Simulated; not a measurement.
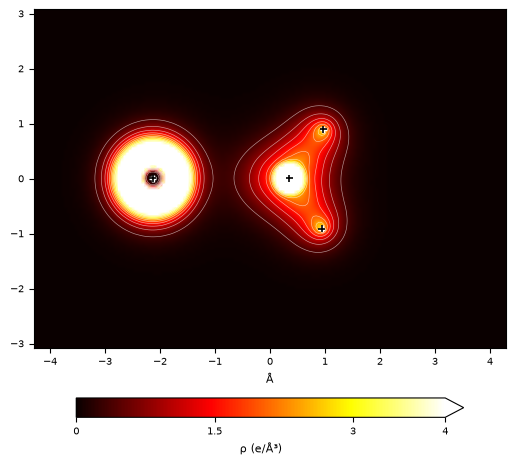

The electron density on a plane through atoms (crosses mark nuclei in the plane).

The calculation used RKS PBE0-D4/def2-TZVPPD.

Candidates:
A. HF···COS (SMILES F.O=C=S)
B. Cl···C2H4 (SMILES [Cl-].C=C) (charge −1)
C. CH4Ag (charge +1)

### Which system is this?

Candidate C: CH4Ag on the plane of atoms Ag1, C2 and H5, which holds Ag, C and H. C–Ag (2.48 Å): ρ at the midpoint is about 0.31 e/Å³. C–H (1.09 Å): ρ at the midpoint is about 2 e/Å³.

Run times: 3 timed runs behind this (PBE0-D4/def2-TZVPPD; inputs of 5 to 7 atoms) took 1.9 to 3 s of wall time each, on 2 threads of Arm Neoverse N1 or Arm Neoverse V2. The hosts were shared, and the program was a development build.
